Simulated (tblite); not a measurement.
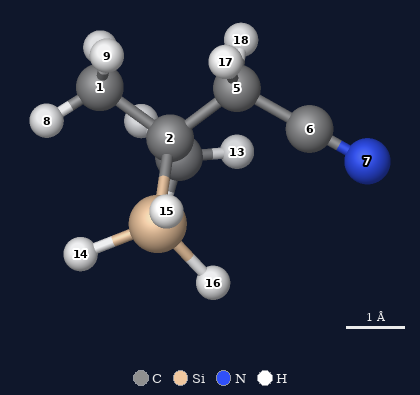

**Figure 1.** The starting structure (ball-and-stick view, seen at a tilt; atoms are numbered from 1 in the order of the input). Bond lengths as drawn: C–C 1.46 to 1.52 Å, C–H 1.09 to 1.13 Å, C–N 1.16 Å, C–Si 1.84 Å and H–Si 1.44 to 1.51 Å.

# C$_{5}$H$_{11}$NSi: geometry relaxation (part 1 of 3)

The run: geometry relaxation of C$_{5}$H$_{11}$NSi, SMILES CC(C)([SiH3])CC#N. Method and program: GFN2-xTB geometry optimisation, gas phase (tblite 0.8.0).

It belongs to a series of runs on one base structure; here: terminal N group replaced by H.

### The input
```
{"job": {"kind": "relax", "xc": "GFN2-xTB", "basis": "xTB"}, "charge": 0, "multiplicity": 1}
C     -0.673200    -1.035800    -1.163300
C     -0.118200    -0.097800    -0.102000
C     -0.507300    -0.706200     1.237400
Si    -0.792700     1.599500    -0.341700
C      1.376900    -0.219200    -0.195500
C      2.066600     0.627400     0.769300
N      2.616500     1.292500     1.544800
H     -1.723400    -0.810000    -1.406200
H     -0.065200    -0.831500    -2.076300
H     -0.526200    -2.075800    -0.812900
H     -1.328900    -0.062700     1.644200
H     -0.897200    -1.746400     1.129400
H      0.290400    -0.741000     1.984200
H     -2.243600     1.462400    -0.553100
H     -0.215300     2.338800    -1.439300
H     -0.622600     2.313700     0.973000
H      1.675500    -0.019100    -1.237700
H      1.678900    -1.282500     0.033900
```

The first line tells a small driver script what to run in tblite; the rest is the geometry in Å.

Run on 1 CPU thread, shared host.

Launched with:
```bash
OMP_NUM_THREADS=1 python <driver script> task.json out
```

### Output
```
step      E/eV     max force
  0    -568.91319    2.207
  1    -569.05036    5.595
  2    -569.08957    3.343
  3    -569.20709    0.661
  4    -569.23408    0.464
  5    -569.28744    1.044
  6    -569.30711    0.661
  7    -569.31651    0.221
  8    -569.32436    0.466
  9    -569.33216    0.510
 10    -569.33757    0.310
 11    -569.34206    0.184
 12    -569.34680    0.368
 13    -569.35261    0.511
 14    -569.35831    0.390
 15    -569.36280    0.152
 16    -569.36684    0.189
 17    -569.37193    0.411
 18    -569.37831    0.477
 19    -569.38504    0.305
 20    -569.39223    0.210
 21    -569.40107    0.434
 22    -569.41276    0.702
 23    -569.42708    0.680
 24    -569.43876    0.338
 25    -569.44446    0.153
 26    -569.44706    0.172
 27    -569.44954    0.297
 28    -569.45308    0.212
 29    -569.46302    0.241
 30    -569.46639    0.275
 31    -569.47130    0.203
 32    -569.47486    0.103
 33    -569.47843    0.156
 34    -569.48076    0.193
 35    -569.48285    0.187
 36    -569.48526    0.150
 37    -569.48886    0.215
 38    -569.49124    0.205
 39    -569.49290    0.123
 40    -569.49388    0.072
 41    -569.49493    0.107
 42    -569.49636    0.162
 43    -569.49790    0.157
 44    -569.49913    0.090
 45    -569.50009    0.082
 46    -569.50105    0.128
 47    -569.50206    0.146
 48    -569.50305    0.087
 49    -569.50379    0.070
 50    -569.50438    0.085
 51    -569.50528    0.113
 52    -569.50608    0.081
 53    -569.50663    0.048
 54    -569.50702    0.069
 55    -569.50742    0.093
 56    -569.50787    0.081
 57    -569.50828    0.040
 58    -569.50857    0.048
 59    -569.50882    0.070
 60    -569.50905    0.062
 61    -569.50923    0.030
 62    -569.50934    0.025
 63    -569.50942    0.028
 64    -569.50952    0.041
 65    -569.50968    0.037
 66    -569.50987    0.026
 67    -569.51004    0.031
 68    -569.51021    0.039
 69    -569.51040    0.037
 70    -569.51062    0.032
 71    -569.51081    0.025
 72    -569.51092    0.025
 73    -569.51098    0.019
 74    -569.51102    0.016
 75    -569.51107    0.020
 76    -569.51112    0.032
 77    -569.51118    0.033
 78    -569.51123    0.019
 79    -569.51126    0.015
 80    -569.51130    0.017
 81    -569.51134    0.028
 82    -569.51139    0.027
 83    -569.51142    0.015
 84    -569.51145    0.014
 85    -569.51149    0.017
 86    -569.51153    0.021
 87    -569.51159    0.018
 88    -569.51164    0.016
 89    -569.51169    0.015
 90    -569.51173    0.020
 91    -569.51179    0.022
 92    -569.51186    0.027
 93    -569.51194    0.027
 94    -569.51201    0.019
 95    -569.51204    0.014
 96    -569.51206    0.013
 97    -569.51209    0.015
 98    -569.51213    0.029
 99    -569.51220    0.041
100    -569.51229    0.037
101    -569.51235    0.019
102    -569.51239    0.018
103    -569.51242    0.024
104    -569.51247    0.037
105    -569.51253    0.031
106    -569.51257    0.026
107    -569.51260    0.041
108    -569.51262    0.015
109    -569.51266    0.016
110    -569.51275    0.017
111    -569.51278    0.014
112    -569.51281    0.014
113    -569.51284    0.017
114    -569.51288    0.016
115    -569.51290    0.009
```

### Trajectory as extended XYZ (Å, eV, eV/Å), 27 of the 116 frames kept, from step=0 to step=115
```
18
Properties=species:S:1:pos:R:3:forces:R:3 step=0 energy=-568.91319
C    -0.6732   -1.0358   -1.1633    0.3860   0.1600  -1.0240
C    -0.1182   -0.0978   -0.1020    0.0900  -1.9500   0.4380
C    -0.5073   -0.7062    1.2374   -1.5460   0.2290   1.0840
Si   -0.7927    1.5995   -0.3417   -0.8180   1.7920   0.9950
C     1.3769   -0.2192   -0.1955    1.3900  -0.3890   0.1370
C     2.0666    0.6274    0.7693    0.7980   0.8680   0.6540
N     2.6165    1.2925    1.5448   -1.0230  -1.2120  -1.3820
H    -1.7234   -0.8100   -1.4062    0.4170  -0.4540   0.2240
H    -0.0652   -0.8315   -2.0763   -0.6870  -0.5800   0.2580
H    -0.5262   -2.0758   -0.8129   -0.2570   0.4690  -0.7140
H    -1.3289   -0.0627    1.6442    0.4850  -0.8500   0.1180
H    -0.8972   -1.7464    1.1294    0.2390   0.8140   0.1660
H     0.2904   -0.7410    1.9842   -0.0850   0.2280  -0.2190
H    -2.2436    1.4624   -0.5531    0.1060  -0.0040  -0.0380
H    -0.2153    2.3388   -1.4393    0.2280   0.0650  -0.2670
H    -0.6226    2.3137    0.9730    0.0180  -0.1990  -0.6550
H     1.6755   -0.0191   -1.2377    0.3940   0.2360   0.4260
H     1.6789   -1.2825    0.0339   -0.1360   0.7760  -0.2010
18
Properties=species:S:1:pos:R:3:forces:R:3 step=4 energy=-569.23408
C    -0.6630   -1.0355   -1.1849    0.0840   0.0920  -0.0790
C    -0.1173   -0.1328   -0.0874   -0.0180   0.0410   0.0030
C    -0.5391   -0.7048    1.2668   -0.1650   0.1240   0.0600
Si   -0.8111    1.6417   -0.3121    0.0140   0.0090   0.0480
C     1.4085   -0.2286   -0.1912   -0.0050   0.0100   0.0240
C     2.0755    0.6273    0.7542   -0.0220  -0.1940  -0.3050
N     2.6028    1.2799    1.5296    0.0530   0.1340   0.1050
H    -1.7094   -0.8308   -1.3972    0.0030  -0.1820   0.0650
H    -0.0864   -0.8558   -2.0873   -0.1640  -0.2080  -0.2630
H    -0.5389   -2.0649   -0.8537   -0.0850  -0.1520  -0.4300
H    -1.3337   -0.0862    1.6663   -0.1890  -0.1990   0.3410
H    -0.8965   -1.7248    1.1425   -0.1000   0.0040   0.1930
H     0.2830   -0.7281    1.9775   -0.0240   0.1650   0.0650
H    -2.2443    1.4636   -0.5553   -0.0290   0.0420  -0.0160
H    -0.2063    2.3393   -1.4468    0.0540  -0.0610   0.0370
H    -0.6188    2.3168    0.9594    0.0780   0.2000   0.0600
H     1.7000   -0.0047   -1.2203    0.3060   0.1830   0.1260
H     1.6862   -1.2653    0.0282    0.2070  -0.0100  -0.0350
18
Properties=species:S:1:pos:R:3:forces:R:3 step=9 energy=-569.33216
C    -0.6628   -1.0470   -1.2120   -0.0550  -0.0540   0.0690
C    -0.1220   -0.1478   -0.0937   -0.0240   0.0620   0.0310
C    -0.5657   -0.6929    1.2829    0.0930  -0.0750  -0.0480
Si   -0.8095    1.6479   -0.2947    0.0910  -0.1420   0.0660
C     1.4194   -0.2329   -0.1911   -0.0970   0.0150   0.0270
C     2.0874    0.6209    0.7484    0.1320   0.2870   0.4010
N     2.6024    1.2926    1.5228   -0.1640  -0.2250  -0.3010
H    -1.7201   -0.8638   -1.3838   -0.0290  -0.0350  -0.0010
H    -0.1285   -0.8849   -2.1462   -0.0800   0.1130  -0.0210
H    -0.5458   -2.0984   -0.9485    0.0430  -0.0330  -0.0280
H    -1.3766   -0.1255    1.7361   -0.0070   0.0610  -0.1430
H    -0.9124   -1.7200    1.1904    0.0450  -0.0810   0.0410
H     0.2648   -0.6813    1.9888   -0.0440   0.0630  -0.0140
H    -2.2430    1.4791   -0.5551    0.0140   0.0490   0.0330
H    -0.1906    2.3223   -1.4346    0.0580  -0.0170  -0.0010
H    -0.5987    2.3657    0.9618    0.0320   0.0110  -0.0950
H     1.7618    0.0360   -1.1959   -0.0500   0.0180   0.0290
H     1.7309   -1.2638    0.0127    0.0420  -0.0190  -0.0430
18
Properties=species:S:1:pos:R:3:forces:R:3 step=13 energy=-569.35261
C    -0.6765   -1.0616   -1.2153    0.0570   0.0940  -0.0200
C    -0.1265   -0.1656   -0.0956    0.0080  -0.0740   0.0230
C    -0.5656   -0.7037    1.2791   -0.0830   0.0190   0.0640
Si   -0.7926    1.6259   -0.2873   -0.0540   0.1300  -0.1100
C     1.4131   -0.2302   -0.1802    0.0360  -0.0330   0.0140
C     2.0684    0.6254    0.7773   -0.1820  -0.2720  -0.3930
N     2.6109    1.3034    1.5178    0.1090   0.1920   0.2640
H    -1.7377   -0.8804   -1.3778    0.0190  -0.1130   0.1060
H    -0.1661   -0.8571   -2.1573   -0.0430   0.0180   0.0330
H    -0.5305   -2.1175   -0.9761   -0.0130   0.0800  -0.0480
H    -1.3837   -0.1264    1.7087   -0.0650  -0.0390  -0.1060
H    -0.8991   -1.7383    1.2140    0.0780  -0.0290   0.0080
H     0.2525   -0.6505    1.9935    0.0470  -0.0040   0.0260
H    -2.2311    1.4984   -0.5431    0.0140   0.0000   0.0290
H    -0.1714    2.3062   -1.4240    0.0630  -0.0580  -0.0180
H    -0.5816    2.3847    0.9393    0.0680  -0.0160   0.0280
H     1.7594    0.0538   -1.1808   -0.0470   0.0800   0.0580
H     1.7493   -1.2603   -0.0038   -0.0120   0.0260   0.0420
18
Properties=species:S:1:pos:R:3:forces:R:3 step=18 energy=-569.37831
C    -0.6868   -1.0622   -1.2213   -0.0430  -0.0350   0.0830
C    -0.1333   -0.1864   -0.0905    0.0100   0.1500   0.0110
C    -0.5765   -0.7143    1.2871    0.0650   0.0050  -0.0930
Si   -0.7768    1.6293   -0.2970    0.0940  -0.1000   0.0960
C     1.4074   -0.2375   -0.1723   -0.0390   0.0680  -0.0540
C     2.0535    0.6215    0.7796    0.2040   0.2530   0.3490
N     2.5936    1.3099    1.5211   -0.2160  -0.2350  -0.2080
H    -1.7633   -0.9428   -1.3210   -0.0140   0.0570   0.0390
H    -0.2282   -0.8057   -2.1747   -0.0370   0.0560   0.0060
H    -0.5032   -2.1205   -1.0361    0.1320  -0.0200   0.0420
H    -1.4352   -0.1521    1.6487   -0.0290  -0.1310   0.0810
H    -0.8501   -1.7697    1.2534    0.0430   0.0440  -0.0500
H     0.2344   -0.6036    2.0094   -0.1550   0.0730   0.0000
H    -2.2195    1.5250   -0.5194   -0.0080   0.0100  -0.0270
H    -0.1123    2.2639   -1.4321    0.0160  -0.0220  -0.0820
H    -0.5276    2.4024    0.9178    0.0380  -0.0600  -0.0190
H     1.7420    0.1076   -1.1543   -0.0100  -0.1160  -0.1290
H     1.7730   -1.2584   -0.0103   -0.0500   0.0020  -0.0470
18
Properties=species:S:1:pos:R:3:forces:R:3 step=22 energy=-569.41276
C    -0.7034   -1.0607   -1.2094    0.1240   0.1020   0.0080
C    -0.1354   -0.1787   -0.0893   -0.0030  -0.1370   0.0580
C    -0.5824   -0.7162    1.2748   -0.1270  -0.0200   0.1450
Si   -0.7440    1.6289   -0.3054   -0.0620   0.1020  -0.1020
C     1.4033   -0.2262   -0.1820    0.0150  -0.0080   0.0470
C     2.0460    0.6202    0.7929   -0.3450  -0.3390  -0.5090
N     2.5517    1.3073    1.5486    0.2430   0.2780   0.3960
H    -1.7936   -0.9932   -1.2309    0.1970  -0.0410  -0.0330
H    -0.3031   -0.7269   -2.1713   -0.2040  -0.1080   0.0740
H    -0.4246   -2.1103   -1.0678   -0.0290   0.1570  -0.0190
H    -1.5053   -0.2335    1.5976    0.0190  -0.0700   0.0070
H    -0.7677   -1.7896    1.2641    0.0550  -0.0480  -0.1440
H     0.1728   -0.5348    2.0360    0.0020   0.1600   0.0300
H    -2.2013    1.5532   -0.5017    0.1640   0.0530  -0.0360
H    -0.0445    2.2017   -1.4696   -0.1520  -0.0490   0.1090
H    -0.4489    2.3916    0.9016    0.0230   0.0200  -0.0010
H     1.7061    0.1253   -1.1759    0.1050  -0.1430   0.0820
H     1.7656   -1.2519   -0.0239   -0.0270   0.0920  -0.1130
18
Properties=species:S:1:pos:R:3:forces:R:3 step=27 energy=-569.44954
C    -0.7123   -1.0521   -1.1985   -0.0580  -0.0180   0.0300
C    -0.1452   -0.1868   -0.0742    0.0540   0.1150  -0.0260
C    -0.6039   -0.7283    1.2868    0.0800   0.0290  -0.1080
Si   -0.7046    1.6364   -0.3125    0.0310  -0.0610   0.1400
C     1.3933   -0.2229   -0.1837    0.0010  -0.0280  -0.0040
C     2.0195    0.6229    0.7942    0.1300   0.1040   0.2460
N     2.5035    1.2983    1.5837   -0.0940  -0.1750  -0.1940
H    -1.7963   -1.0838   -1.1235   -0.0330  -0.0360  -0.0290
H    -0.4525   -0.6501   -2.1768    0.0060  -0.0030   0.0120
H    -0.3370   -2.0752   -1.1415    0.0010   0.0140   0.0250
H    -1.5986   -0.3548    1.5358    0.0700  -0.0900  -0.0460
H    -0.6473   -1.8205    1.2750    0.0930   0.1060   0.0720
H     0.0816   -0.4045    2.0722   -0.1080  -0.0560  -0.0530
H    -2.1526    1.6123   -0.4895   -0.0610   0.0610  -0.0620
H     0.0117    2.1176   -1.4938   -0.0840   0.0930  -0.0590
H    -0.3405    2.4038    0.8721   -0.0210   0.0450  -0.0130
H     1.6981    0.1359   -1.1724    0.0030  -0.0470  -0.0030
H     1.7744   -1.2419   -0.0650   -0.0090  -0.0530   0.0700
18
Properties=species:S:1:pos:R:3:forces:R:3 step=31 energy=-569.47130
C    -0.7251   -1.0399   -1.1906    0.0050  -0.0440  -0.0260
C    -0.1397   -0.1710   -0.0780   -0.0500  -0.0300   0.0210
C    -0.5955   -0.7241    1.2716   -0.0100  -0.0640   0.0790
Si   -0.6921    1.6499   -0.2951   -0.0360   0.0800  -0.1020
C     1.3969   -0.2400   -0.1825   -0.0190   0.0290  -0.0160
C     2.0126    0.6090    0.8007    0.0500  -0.1920  -0.0420
N     2.4868    1.2732    1.6012    0.0580   0.0710   0.0590
H    -1.8037   -1.1370   -1.0800    0.0300   0.0670   0.0050
H    -0.5195   -0.6203   -2.1756    0.0040  -0.0370   0.0480
H    -0.2948   -2.0407   -1.1436   -0.0180  -0.0480  -0.0680
H    -1.6284   -0.4482    1.4801    0.0040  -0.0280  -0.0590
H    -0.5348   -1.8121    1.2806    0.0450  -0.0510   0.0270
H     0.0177   -0.3481    2.0884    0.0190   0.0780  -0.0350
H    -2.1375    1.6671   -0.5160   -0.0200   0.0030   0.0650
H    -0.0262    2.1170   -1.5142    0.0040   0.0880  -0.0060
H    -0.2977    2.4320    0.8693   -0.0460   0.0170  -0.0110
H     1.7058    0.1060   -1.1732    0.0510  -0.0140  -0.0130
H     1.7661   -1.2665   -0.0547   -0.0720   0.0760   0.0760
18
Properties=species:S:1:pos:R:3:forces:R:3 step=35 energy=-569.48285
C    -0.7291   -1.0445   -1.1903    0.0180   0.0180   0.0070
C    -0.1432   -0.1688   -0.0796    0.0350   0.0090  -0.0260
C    -0.5896   -0.7310    1.2720   -0.0070   0.0350  -0.0260
Si   -0.6956    1.6657   -0.2994    0.0070  -0.0740  -0.0130
C     1.3959   -0.2449   -0.1811    0.0130  -0.0160   0.0410
C     2.0285    0.5784    0.8114   -0.0290   0.1850   0.0080
N     2.4919    1.2633    1.6025    0.0460  -0.0940  -0.0100
H    -1.8060   -1.1443   -1.0698    0.0250   0.0270   0.0130
H    -0.5393   -0.6208   -2.1743    0.0300   0.0120  -0.0190
H    -0.2897   -2.0431   -1.1600   -0.0450   0.0010  -0.0050
H    -1.6370   -0.4905    1.4487    0.0160  -0.0670   0.0250
H    -0.4801   -1.8176    1.2963    0.0230   0.0600   0.0140
H    -0.0013   -0.3112    2.0868   -0.0340   0.0340  -0.0270
H    -2.1418    1.6926   -0.5152   -0.0270  -0.0240   0.0750
H    -0.0497    2.1480   -1.5226    0.0400   0.0430  -0.0050
H    -0.2990    2.4545    0.8640   -0.0480  -0.0410  -0.0550
H     1.7262    0.0901   -1.1700   -0.0060  -0.0170   0.0340
H     1.7499   -1.2698   -0.0309   -0.0570  -0.0910  -0.0290
18
Properties=species:S:1:pos:R:3:forces:R:3 step=40 energy=-569.49388
C    -0.7257   -1.0416   -1.1921   -0.0230   0.0040  -0.0320
C    -0.1382   -0.1630   -0.0864   -0.0470   0.0080  -0.0180
C    -0.5826   -0.7259    1.2653   -0.0070   0.0170   0.0020
Si   -0.7028    1.6660   -0.3141   -0.0070   0.0050   0.0080
C     1.3987   -0.2524   -0.1732   -0.0370   0.0030  -0.0100
C     2.0332    0.5814    0.8111    0.0260  -0.0580   0.0330
N     2.5195    1.2379    1.6121    0.0110  -0.0080  -0.0340
H    -1.8027   -1.1301   -1.0631    0.0130   0.0150  -0.0320
H    -0.5352   -0.6226   -2.1785    0.0170  -0.0010  -0.0100
H    -0.2992   -2.0467   -1.1623   -0.0250   0.0350   0.0170
H    -1.6419   -0.5420    1.4331   -0.0040   0.0090  -0.0110
H    -0.4239   -1.8058    1.3049    0.0450   0.0410   0.0080
H    -0.0226   -0.2691    2.0791   -0.0300   0.0280   0.0080
H    -2.1544    1.7000   -0.4938   -0.0110  -0.0640   0.0220
H    -0.0685    2.1925   -1.5281    0.0140  -0.0450   0.0240
H    -0.3211    2.4579    0.8494    0.0110  -0.0220   0.0080
H     1.7442    0.0599   -1.1631   -0.0040   0.0020  -0.0070
H     1.7144   -1.2901   -0.0120    0.0580   0.0320   0.0230
18
Properties=species:S:1:pos:R:3:forces:R:3 step=44 energy=-569.49913
C    -0.7302   -1.0345   -1.2017   -0.0010  -0.0110   0.0400
C    -0.1429   -0.1587   -0.0931    0.0110   0.0050   0.0090
C    -0.5837   -0.7155    1.2615    0.0140  -0.0050  -0.0050
Si   -0.7090    1.6658   -0.3178   -0.0020   0.0070   0.0400
C     1.3934   -0.2566   -0.1699    0.0210  -0.0100  -0.0070
C     2.0367    0.5645    0.8177    0.0310   0.0840   0.0130
N     2.5398    1.2200    1.6091   -0.0010  -0.0320  -0.0110
H    -1.8063   -1.1229   -1.0673   -0.0040   0.0360  -0.0760
H    -0.5344   -0.6186   -2.1900   -0.0100  -0.0230   0.0560
H    -0.3078   -2.0399   -1.1626   -0.0030   0.0000  -0.0190
H    -1.6508   -0.5760    1.4189   -0.0180   0.0020  -0.0350
H    -0.3703   -1.7834    1.3162   -0.0100  -0.0380   0.0280
H    -0.0535   -0.2275    2.0768   -0.0120   0.0580  -0.0030
H    -2.1627    1.6837   -0.4732   -0.0190  -0.0390  -0.0120
H    -0.0700    2.1956   -1.5241    0.0010  -0.0240  -0.0320
H    -0.3224    2.4545    0.8436    0.0230   0.0110   0.0510
H     1.7509    0.0458   -1.1578   -0.0100   0.0380  -0.0240
H     1.7144   -1.2900    0.0020   -0.0120  -0.0570  -0.0110
18
Properties=species:S:1:pos:R:3:forces:R:3 step=49 energy=-569.50379
C    -0.7326   -1.0318   -1.2018    0.0060   0.0010  -0.0270
C    -0.1409   -0.1583   -0.0933   -0.0250  -0.0090  -0.0070
C    -0.5830   -0.7093    1.2613   -0.0110  -0.0020   0.0140
Si   -0.7143    1.6657   -0.3108    0.0220  -0.0190   0.0180
C     1.3961   -0.2592   -0.1692   -0.0240   0.0130  -0.0100
C     2.0427    0.5640    0.8164    0.0440   0.0000   0.0020
N     2.5615    1.2077    1.6073   -0.0250  -0.0080  -0.0180
H    -1.8136   -1.1019   -1.0969    0.0250   0.0070   0.0390
H    -0.5248   -0.6220   -2.1880    0.0600   0.0270  -0.0230
H    -0.3209   -2.0414   -1.1633   -0.0300  -0.0080   0.0230
H    -1.6553   -0.5904    1.4019   -0.0090  -0.0150  -0.0260
H    -0.3460   -1.7721    1.3348   -0.0100   0.0110   0.0400
H    -0.0759   -0.1885    2.0711   -0.0050   0.0000   0.0220
H    -2.1715    1.6534   -0.4599    0.0380   0.0070  -0.0080
H    -0.0725    2.1868   -1.5225   -0.0420  -0.0100   0.0110
H    -0.3213    2.4517    0.8541   -0.0070  -0.0100  -0.0070
H     1.7506    0.0473   -1.1576    0.0010  -0.0010  -0.0060
H     1.7129   -1.2955    0.0050   -0.0080   0.0190  -0.0350
18
Properties=species:S:1:pos:R:3:forces:R:3 step=53 energy=-569.50663
C    -0.7300   -1.0267   -1.2066    0.0140   0.0010   0.0140
C    -0.1395   -0.1571   -0.0937    0.0080  -0.0030   0.0040
C    -0.5827   -0.7029    1.2625   -0.0040  -0.0040  -0.0070
Si   -0.7168    1.6633   -0.3016   -0.0050  -0.0110  -0.0040
C     1.3966   -0.2594   -0.1719    0.0060  -0.0150  -0.0120
C     2.0574    0.5570    0.8097   -0.0300  -0.0010   0.0260
N     2.5774    1.1947    1.6047   -0.0030  -0.0010  -0.0260
H    -1.8137   -1.0774   -1.1148    0.0330   0.0260   0.0050
H    -0.4941   -0.6234   -2.1908    0.0180  -0.0220   0.0270
H    -0.3414   -2.0449   -1.1509   -0.0080   0.0110  -0.0060
H    -1.6593   -0.6102    1.3827   -0.0310   0.0110   0.0090
H    -0.3242   -1.7578    1.3586    0.0150  -0.0250   0.0140
H    -0.0972   -0.1584    2.0703   -0.0240  -0.0040   0.0200
H    -2.1712    1.6322   -0.4549   -0.0170   0.0250   0.0100
H    -0.0977    2.1873   -1.5202    0.0070   0.0200  -0.0190
H    -0.3280    2.4480    0.8646    0.0000  -0.0020  -0.0070
H     1.7530    0.0396   -1.1614   -0.0120   0.0190  -0.0250
H     1.7027   -1.2975    0.0020    0.0330  -0.0260  -0.0240
```

Timing: the GFN2-xTB geometry optimisation behind this (18 atoms in its input) needed 1.2 s of wall time on one thread of Arm Neoverse N1, with a peak memory of 0.18 GiB. The machine was shared with other jobs, which can slow a run.
